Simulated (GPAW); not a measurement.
# A Au chain with two Cu atoms in line: transmission at several levels

Aim: T(E), conductance and thermopower of a Au chain with two Cu atoms in line, and what cheaper settings cost in accuracy.

Method: GPAW LCAO, PAW setups; Landauer transmission from Green's functions with principal layers (ASE), zero bias, in GPAW 26.7.0.

**1. The structure**

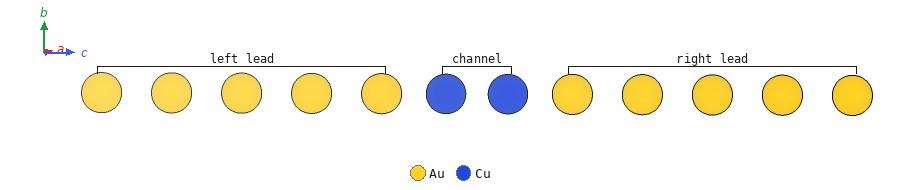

The starting structure, seen from the side, with the c axis across the page (gold yellow, copper blue).

The cell holds 12 atoms: 10 Au and 2 Cu. Its edges and angles: a = 9.000 Å, b = 9.000 Å, c = 30.485 Å, α = 90.0°, β = 90.0°, γ = 90.0°. Regions: left lead, 5 atoms (5 Au); channel, 2 atoms (2 Cu); right lead, 5 atoms (5 Au). Vacuum lies along a and b. The structure is stacked along c, and the current runs across the ab planes.

**2. GPAW, dzp**

Localised orbitals split the wire into layers that couple to their neighbours alone, which is what the Green's function method needs; double zeta with polarisation is the usual level for numbers.

Contents of run.py:

```python
import json
import numpy as np
from ase import Atoms
from ase.transport.calculators import TransportCalculator
from gpaw import GPAW, FermiDirac
from gpaw.lcao.tools import get_lcao_hamiltonian
from scipy.linalg import eigh

# The junction with lead layers at both ends, along the third cell vector
device = Atoms(
    ['Au', 'Au', 'Au', 'Au', 'Au', 'Cu', 'Cu', 'Au', 'Au', 'Au', 'Au', 'Au'],
    positions=[
        [4.50000, 4.50000, 1.30000],
        [4.50000, 4.50000, 3.90000],
        [4.50000, 4.50000, 6.50000],
        [4.50000, 4.50000, 9.10000],
        [4.50000, 4.50000, 11.70000],
        [4.50000, 4.50000, 14.09240],
        [4.50000, 4.50000, 16.39240],
        [4.50000, 4.50000, 18.78480],
        [4.50000, 4.50000, 21.38480],
        [4.50000, 4.50000, 23.98480],
        [4.50000, 4.50000, 26.58480],
        [4.50000, 4.50000, 29.18480]],
    cell=[[9.0, 0.0, 0.0], [0.0, 9.0, 0.0], [0.0, 0.0, 30.4848]],
    pbc=True)

# One principal layer of the lead: the first 3 atoms of the device
lead = Atoms(
    ['Au', 'Au', 'Au'],
    positions=[
        [4.50000, 4.50000, 1.30000],
        [4.50000, 4.50000, 3.90000],
        [4.50000, 4.50000, 6.50000]],
    cell=[[9.0, 0.0, 0.0], [0.0, 9.0, 0.0], [0.0, 0.0, 7.8]],
    pbc=True)

settings = dict(mode='lcao', basis='dzp', xc='PBE', h=0.2,
                occupations=FermiDirac(0.1), maxiter=250,
                mixer=dict(beta=0.1, nmaxold=8, weight=100.0),
                convergence=dict(density=0.0001))
energies = np.arange(-2, 2 + 1e-9, 0.05)
eta = 0.0001
n1, n2 = 1, 1
# k and -k transmit alike, so half of the mesh across the current serves
mesh = [(i, j) for i in range(n1) for j in range(n2) if (i, j) <= (-i % n1, -j % n2)]
weights = np.array([1 if (i, j) == (-i % n1, -j % n2) else 2 for i, j in mesh]) / (n1 * n2)

# [... helper functions left out ...]
fermi_lead = ground_state(lead, (1, 1, 15), 'lead.txt')
fermi_device = ground_state(device, (1, 1, 3), 'device.txt')
# [... loop over the mesh left out, but for ...]
        # Shift the lead onto the potential of the device's first layer
        shift = ((H[:, 0, 0] - H0[:, 0, 0]) / S0[0, 0]).real.mean()
# [...]
kT = 8.617333e-5 * 77
bias = [0.1, 0.2, 0.5, 1.0, 1.5, 2.0]
# [... integrals and printing left out ...]
```

Run with:

```
> OMP_NUM_THREADS=1 OPENBLAS_NUM_THREADS=1 python run.py
```

Output:

```text
basis functions: device 180, principal layer 45
Fermi level: lead -4.6464 eV, device -4.5046 eV; lead shifted by -0.0012 eV
largest coupling past the next layer 2.46e-07 eV, largest misfit of the first layer 0.023 eV
  E-E_F (eV)   T (one spin)  [channel counts left out]
    -2.000    1.0271e+00
    -1.950    1.0688e+00
    -1.900    1.1147e+00
    -1.850    1.1657e+00
    -1.800    1.2224e+00
    -1.750    1.2858e+00
    -1.700    1.3565e+00
    -1.650    1.4355e+00
    -1.600    1.5235e+00
    -1.550    1.6214e+00
    -1.500    1.7302e+00
    -1.450    1.8505e+00
    -1.400    1.9825e+00
    -1.350    2.1252e+00
    -1.300    2.3148e+00
    -1.250    2.3979e+00
[...]
1.650    9.0897e-01
     1.700    9.0787e-01
     1.750    9.0687e-01
     1.800    9.0595e-01
     1.850    9.0512e-01
     1.900    9.0437e-01
     1.950    9.0369e-01
     2.000    9.0308e-01
conductance at 77 K: 0.9961 G0 a cell; thermopower 0.0654 uV/K
current from the zero-bias T(E) at 0.1 V: 7.7171 uA
current from the zero-bias T(E) at 0.2 V: 15.502 uA
current from the zero-bias T(E) at 0.5 V: 57.579 uA
current from the zero-bias T(E) at 1.0 V: 144.61 uA
current from the zero-bias T(E) at 1.5 V: 229.4 uA
current from the zero-bias T(E) at 2.0 V: 315.5 uA
```

The job ended after 40 s (1 thread of Arm Neoverse V2, shared host; peak memory 0.99 GiB).

Numbers from this step:

- conductance: 0.9961 G₀
- largest coupling past the next principal layer: 2.46e-7 eV
- largest misfit of the first principal layer: 0.02321 eV
- shift that aligns the lead: -0.001150 eV
- basis functions of the junction: 180
- basis functions of a principal layer: 45
- transmission at the Fermi level (one spin): 0.9962

One spin. Table of transmission, zone mean by energy, zero at the Fermi level:

| energy (eV) | transmission, zone mean |
| --- | --- |
| -2.0000 | 1.03 |
| -1.7500 | 1.29 |
| -1.5000 | 1.73 |
| -1.2500 | 2.40 |
| -1.0000 | 3.56 |
| -0.7500 | 3.44 |
| -0.5000 | 3.44 |
| -0.3000 | 3.65 |
| -0.2500 | 3.27 |
| 0.0000 | 0.996 |
| 0.2500 | 0.983 |
| 0.5000 | 0.965 |
| 0.7500 | 0.948 |
| 1.0000 | 0.933 |
| 1.2500 | 0.922 |
| 1.5000 | 0.913 |
| 1.7500 | 0.907 |
| 2.0000 | 0.903 |

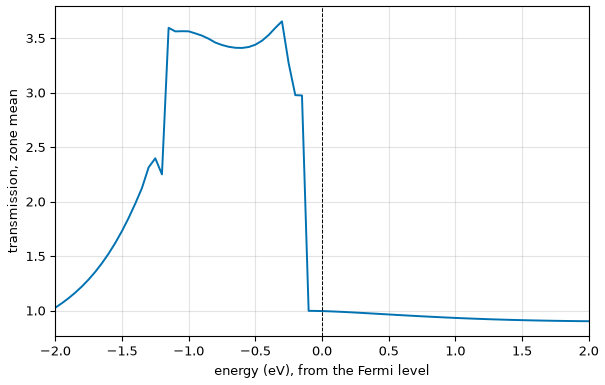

Transmission, zone mean against energy.

Not self-consistent under bias; the bias window is split evenly. Table of current through one cell, from the zero-bias transmission by bias:

| bias (V) | current through one cell, from the zero-bias transmission (μA) |
| --- | --- |
| 0.100 | 7.72 |
| 0.200 | 15.5 |
| 0.500 | 57.6 |
| 1.000 | 145 |
| 1.500 | 229 |
| 2.000 | 315 |

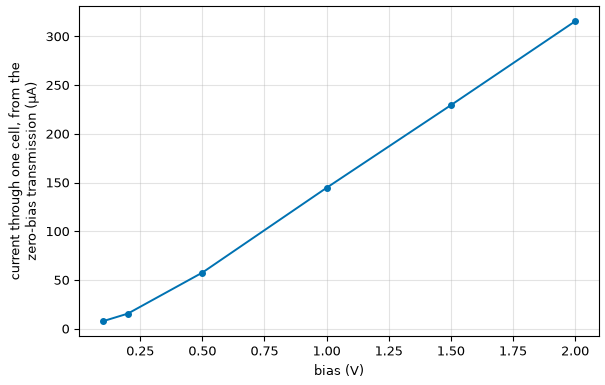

Current through one cell, from the zero-bias transmission, plotted against bias.

Table of transmission of the three most open eigenchannels by energy, zero at the Fermi level:

| energy (eV) | channel 1 | channel 2 | channel 3 |
| --- | --- | --- | --- |
| -2.000 | 0.864 | 0.0816 | 0.0816 |
| -1.800 | 0.925 | 0.148 | 0.148 |
| -1.600 | 0.971 | 0.276 | 0.276 |
| -1.400 | 0.997 | 0.493 | 0.493 |
| -1.200 | 0.798 | 0.798 | 0.652 |
| -1.000 | 0.995 | 0.995 | 0.974 |
| -0.800 | 0.922 | 0.922 | 0.912 |
| -0.600 | 0.908 | 0.840 | 0.831 |
| -0.400 | 0.975 | 0.866 | 0.866 |
| -0.200 | 0.998 | 0.990 | 0.990 |
| 0.000 | 0.996 | 2.8e-11 | 2.8e-11 |
| 0.200 | 0.986 | 0 | 0 |
| 0.400 | 0.972 | 0 | 0 |
| 0.600 | 0.958 | 0 | 0 |
| 0.800 | 0.945 | 0 | 0 |
| 1.000 | 0.933 | 0 | 0 |
| 1.200 | 0.924 | 0 | 0 |
| 1.400 | 0.916 | 0 | 0 |
| 1.600 | 0.910 | 0 | 0 |
| 1.800 | 0.906 | 0 | 0 |
| 2.000 | 0.903 | 0 | 0 |

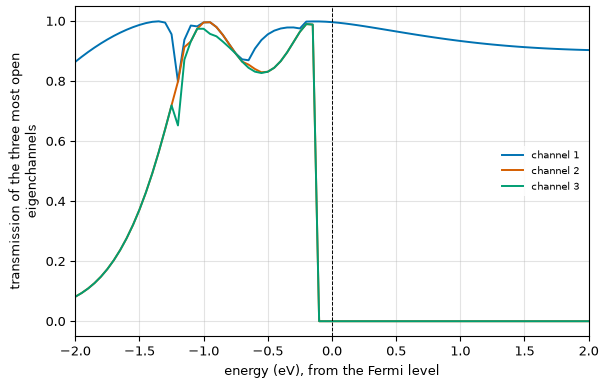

Transmission of the three most open eigenchannels against energy.

Couplings past the next layer reach 2.5e-7 eV, small enough to drop; the matrix elements of the cell's first layer differ from the bulk lead's by up to 0.023 eV. That layer keeps its own values in the calculation, and only beyond it is the lead taken as perfect. The Fermi levels of lead and junction count from different zeros of potential, one for each periodic cell; with both set to zero, the small remaining shift is what aligns them. Without spin-orbit coupling, which is large for these atoms, channel counts and T are those of the scalar-relativistic bands. By hand: G = 0.9961 × 77.48 μS = 77.2 μS, a resistance of 13.0 kΩ; at 0.1 V a linear junction would pass 7.72 μA, and the integral over the bias window gives 7.72 μA.

**3. Single-zeta polarised basis**

One radial function a shell plus polarisation makes the matrices smaller; the question is what that costs.

Changes to run.py since step 2:

```diff
@@ -37,3 +37,3 @@
 
-settings = dict(mode='lcao', basis='dzp', xc='PBE', h=0.2,
+settings = dict(mode='lcao', basis='szp(dzp)', xc='PBE', h=0.2,
                 occupations=FermiDirac(0.1), maxiter=250,
```

Output:

```text
basis functions: device 108, principal layer 27
Fermi level: lead -4.4852 eV, device -4.3691 eV; lead shifted by -0.0063 eV
largest coupling past the next layer 2.47e-07 eV, largest misfit of the first layer 0.024 eV
  E-E_F (eV)   T (one spin)  [channel counts left out]
    -2.000    1.1118e+00
    -1.950    1.1618e+00
    -1.900    1.2180e+00
    -1.850    1.2813e+00
    -1.800    1.3524e+00
    -1.750    1.4319e+00
    -1.700    1.5199e+00
    -1.650    1.6164e+00
    -1.600    1.7209e+00
    -1.550    1.8331e+00
    -1.500    1.9525e+00
    -1.450    2.0785e+00
    -1.400    2.2100e+00
    -1.350    2.3446e+00
    -1.300    2.4770e+00
    -1.250    2.3076e+00
[...]
1.650    9.0851e-01
     1.700    9.0677e-01
     1.750    9.0508e-01
     1.800    9.0344e-01
     1.850    9.0186e-01
     1.900    9.0032e-01
     1.950    8.9882e-01
     2.000    8.9736e-01
conductance at 77 K: 0.99597 G0 a cell; thermopower 0.14 uV/K
current from the zero-bias T(E) at 0.1 V: 7.7868 uA
current from the zero-bias T(E) at 0.2 V: 18.676 uA
current from the zero-bias T(E) at 0.5 V: 64.876 uA
current from the zero-bias T(E) at 1.0 V: 156.61 uA
current from the zero-bias T(E) at 1.5 V: 247.36 uA
current from the zero-bias T(E) at 2.0 V: 337.98 uA
```

Wall time 31 s (1 thread); peak memory 0.98 GiB.

Numbers from this step:

```yaml
conductance: 0.9960 G₀
largest_coupling_past_the_next_principal_layer: 2.47e-7 eV
largest_misfit_of_the_first_principal_layer: 0.02422 eV
shift_that_aligns_the_lead: -0.006340 eV
basis_functions_of_the_junction: 108
basis_functions_of_a_principal_layer: 27
transmission_at_the_fermi_level_one_spin: 0.9959
```

One spin. Transmission, zone mean against energy, zero at the Fermi level:

| energy (eV) | transmission, zone mean |
| --- | --- |
| -2.0000 | 1.11 |
| -1.7500 | 1.43 |
| -1.5000 | 1.95 |
| -1.2500 | 2.31 |
| -1.0000 | 3.72 |
| -0.7500 | 3.71 |
| -0.5000 | 3.76 |
| -0.3000 | 3.89 |
| -0.2500 | 3.14 |
| 0.0000 | 0.996 |
| 0.2500 | 0.983 |
| 0.5000 | 0.967 |
| 0.7500 | 0.951 |
| 1.0000 | 0.937 |
| 1.2500 | 0.925 |
| 1.5000 | 0.914 |
| 1.7500 | 0.905 |
| 2.0000 | 0.897 |

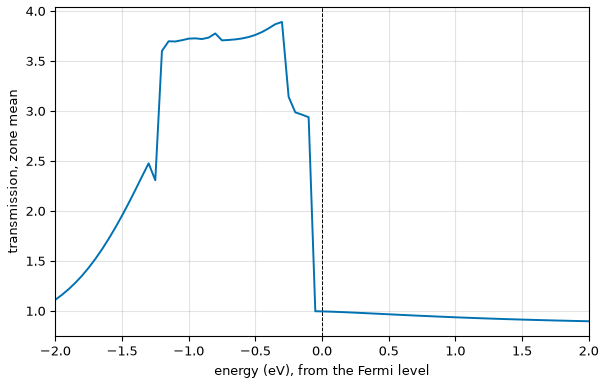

Transmission, zone mean against energy.

Not self-consistent under bias; the bias window is split evenly. Table of current through one cell, from the zero-bias transmission by bias:

| bias (V) | current through one cell, from the zero-bias transmission (μA) |
| --- | --- |
| 0.100 | 7.79 |
| 0.200 | 18.7 |
| 0.500 | 64.9 |
| 1.000 | 157 |
| 1.500 | 247 |
| 2.000 | 338 |

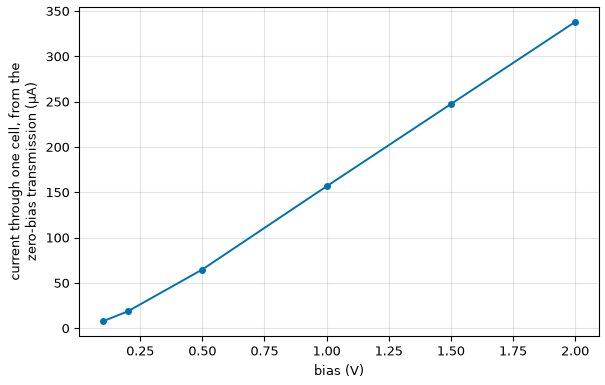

Current through one cell, from the zero-bias transmission, plotted against bias.

The transmission of the three most open eigenchannels by energy, zero at the Fermi level:

| energy (eV) | channel 1 | channel 2 | channel 3 |
| --- | --- | --- | --- |
| -2.000 | 0.885 | 0.113 | 0.113 |
| -1.500 | 0.989 | 0.482 | 0.482 |
| -1.000 | 0.996 | 0.996 | 0.983 |
| -0.500 | 0.973 | 0.934 | 0.934 |
| 0.000 | 0.996 | 1.6e-10 | 1.6e-10 |
| 0.500 | 0.967 | 0 | 0 |
| 1.000 | 0.937 | 0 | 0 |
| 1.500 | 0.914 | 0 | 0 |
| 2.000 | 0.897 | 0 | 0 |

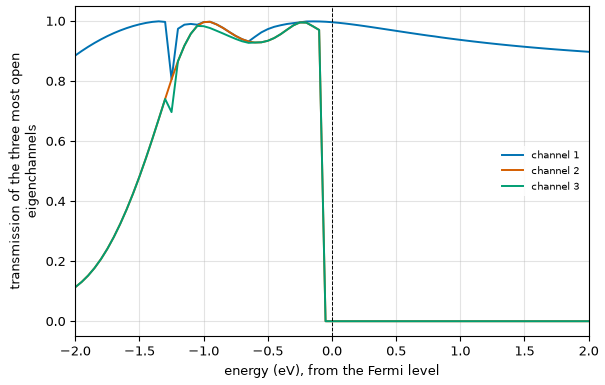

Transmission of the three most open eigenchannels, plotted against energy.

The conductance equals that of the dzp run to 0.2 %.

**4. Minimal basis**

One function for each valence shell of the setup, as for a first survey of a large system.

Changes to run.py since step 3:

```diff
@@ -37,3 +37,3 @@
 
-settings = dict(mode='lcao', basis='szp(dzp)', xc='PBE', h=0.2,
+settings = dict(mode='lcao', basis='sz(dzp)', xc='PBE', h=0.2,
                 occupations=FermiDirac(0.1), maxiter=250,
```

Output:

```text
basis functions: device 72, principal layer 18
Fermi level: lead -4.4268 eV, device -4.2828 eV; lead shifted by -0.0087 eV
largest coupling past the next layer 2.47e-07 eV, largest misfit of the first layer 0.012 eV
  E-E_F (eV)   T (one spin)  [channel counts left out]
    -2.000    1.3801e+00
    -1.950    1.4416e+00
    -1.900    1.5092e+00
[...]
1.950    9.9115e-01
     2.000    9.9120e-01
conductance at 77 K: 0.9989 G0 a cell; thermopower 0.08124 uV/K
current from the zero-bias T(E) at 0.1 V: 7.811 uA
current from the zero-bias T(E) at 0.2 V: 18.774 uA
current from the zero-bias T(E) at 0.5 V: 64.861 uA
current from the zero-bias T(E) at 1.0 V: 158.28 uA
current from the zero-bias T(E) at 1.5 V: 254.5 uA
current from the zero-bias T(E) at 2.0 V: 352.23 uA
```

It took 29 s on 1 thread; peak memory 0.95 GiB.

Numbers from this step:

```
conductance                                 : 0.9989 G₀
largest misfit of the first principal layer : 0.01215 eV
shift that aligns the lead                  : -0.008697 eV
basis functions of the junction             : 72
basis functions of a principal layer        : 18
transmission at the Fermi level (one spin)  : 0.9988
```

One spin. The transmission, zone mean by energy, zero at the Fermi level:

| energy (eV) | transmission, zone mean |
| --- | --- |
| -2.000 | 1.38 |
| -1.800 | 1.66 |
| -1.600 | 2.03 |
| -1.400 | 2.43 |
| -1.200 | 3.72 |
| -1.000 | 3.93 |
| -0.800 | 4.12 |
| -0.750 | 4.28 |
| -0.600 | 3.94 |
| -0.400 | 3.93 |
| -0.200 | 2.98 |
| 0.000 | 0.999 |
| 0.200 | 0.998 |
| 0.400 | 0.996 |
| 0.600 | 0.994 |
| 0.800 | 0.993 |
| 1.000 | 0.992 |
| 1.200 | 0.991 |
| 1.400 | 0.991 |
| 1.600 | 0.991 |
| 1.800 | 0.991 |
| 2.000 | 0.991 |

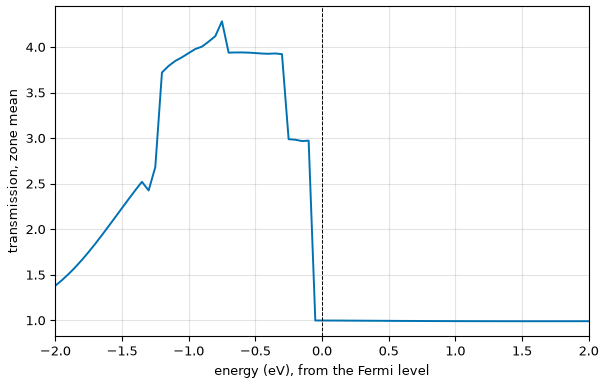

Transmission, zone mean, plotted against energy.

The conductance, 0.999 G₀, lies 0.3 % above that of the dzp run.

**5. revPBE in the dzp basis: xc = "revPBE"**

Back in the dzp basis, the functional changes from PBE to revPBE, to set the spread between functionals beside that between bases.

Changes to run.py since step 4:

```diff
@@ -37,3 +37,3 @@
 
-settings = dict(mode='lcao', basis='sz(dzp)', xc='PBE', h=0.2,
+settings = dict(mode='lcao', basis='dzp', xc='revPBE', h=0.2,
                 occupations=FermiDirac(0.1), maxiter=250,
```

Output:

```text
basis functions: device 180, principal layer 45
Fermi level: lead -4.5344 eV, device -4.3891 eV; lead shifted by -0.0004 eV
largest coupling past the next layer 2.61e-07 eV, largest misfit of the first layer 0.023 eV
  E-E_F (eV)   T (one spin)  [channel counts left out]
    -2.000    1.0101e+00
    -1.950    1.0516e+00
    -1.900    1.0971e+00
[...]
1.950    8.9835e-01
     2.000    8.9773e-01
conductance at 77 K: 0.99624 G0 a cell; thermopower 0.06529 uV/K
current from the zero-bias T(E) at 0.1 V: 7.7181 uA
current from the zero-bias T(E) at 0.2 V: 15.504 uA
current from the zero-bias T(E) at 0.5 V: 55.693 uA
current from the zero-bias T(E) at 1.0 V: 139.38 uA
current from the zero-bias T(E) at 1.5 V: 222.75 uA
current from the zero-bias T(E) at 2.0 V: 307.98 uA
```

Run time: 38 s. Hardware: 1 thread; peak memory 1 GiB.

Numbers from this step:

```yaml
conductance: 0.9962 G₀
largest_coupling_past_the_next_principal_layer: 2.61e-7 eV
largest_misfit_of_the_first_principal_layer: 0.02329 eV
shift_that_aligns_the_lead: -3.89e-4 eV
basis_functions_of_the_junction: 180
basis_functions_of_a_principal_layer: 45
transmission_at_the_fermi_level_one_spin: 0.9963
```

The conductance equals that of the dzp run to 0.2 %.

**6. Cost and result by level**

Times are for 1 thread of Arm Neoverse V2, shared host. The series side by side:

| no. | run | conductance (G₀) | time | memory (GiB) |
| --- | --- | --- | --- | --- |
| 1 | dzp | 0.9961 | 40 s | 0.99 |
| 2 | szp | 0.9960 | 31 s | 0.98 |
| 3 | sz | 0.9989 | 29 s | 0.95 |
| 4 | dzp revPBE | 0.9962 | 38 s | 1 |

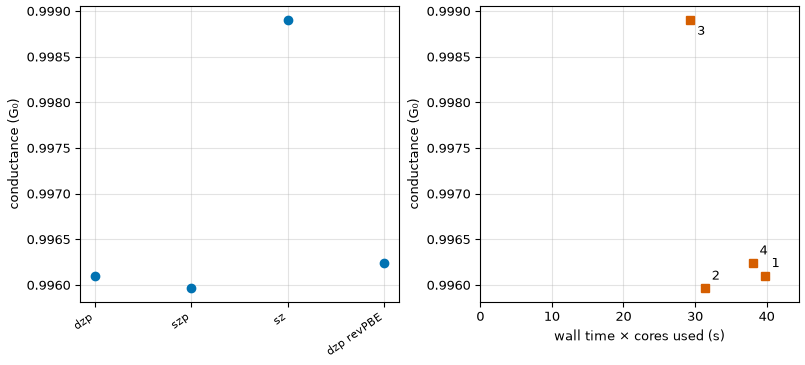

The series as plots; the last panel sets the first result against cost, with the runs numbered as in the table.

**7. Comparison**

The curves are compared point by point over the common energies.

This step: comparison of transmission and cost over codes and levels (GPAW 26.7.0).

Ladder, by row:

| step | code | T at the Fermi level (sum over the listed spins) | conductance (G0) | r.m.s. T(E) from the first | wall time (s) | peak memory (GiB) | threads |
| --- | --- | --- | --- | --- | --- | --- | --- |
| dzp | GPAW | 0.9962 | 0.9961 | 0 | 39.71 | 0.99 | 1 |
| szp | GPAW | 0.9959 | 0.996 | 0.299 | 31.36 | 0.98 | 1 |
| sz | GPAW | 0.9988 | 0.9989 | 0.4061 | 29.31 | 0.95 | 1 |
| dzp-revPBE | GPAW | 0.9963 | 0.9962 | 0.1633 | 38.04 | 1 | 1 |

The transmission, zone mean, sum over the listed spins by energy, zero at the Fermi level:

| energy (eV) | dzp | szp | sz | dzp-revPBE |
| --- | --- | --- | --- | --- |
| -2.000 | 1.03 | 1.11 | 1.38 | 1.01 |
| -1.500 | 1.73 | 1.95 | 2.23 | 1.70 |
| -1.000 | 3.56 | 3.72 | 3.93 | 3.54 |
| -0.750 | 3.44 | 3.71 | 4.28 | 3.37 |
| -0.500 | 3.44 | 3.76 | 3.93 | 3.37 |
| -0.300 | 3.65 | 3.89 | 3.92 | 3.57 |
| -0.150 | 2.97 | 2.96 | 2.97 | 2.98 |
| 0.000 | 0.996 | 0.996 | 0.999 | 0.996 |
| 0.500 | 0.965 | 0.967 | 0.995 | 0.964 |
| 1.000 | 0.933 | 0.937 | 0.992 | 0.930 |
| 1.500 | 0.913 | 0.914 | 0.991 | 0.908 |
| 2.000 | 0.903 | 0.897 | 0.991 | 0.898 |

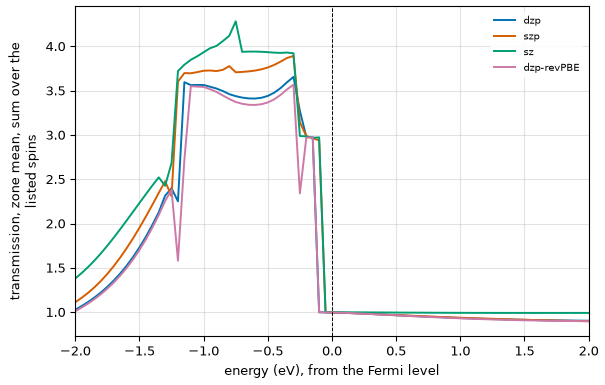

Transmission, zone mean, sum over the listed spins, plotted against energy.

[end of part 1 of 2]

[Logs are printed without paths, hosts, clocks, repeated set-up lines and the standing remarks that a program may print on its own settings, such as how far it seeks lower states.]

[Hosts, paths, dates, database ids (printed as entryN), source tags and the programs' standing remarks are cut or masked in the printed files.]
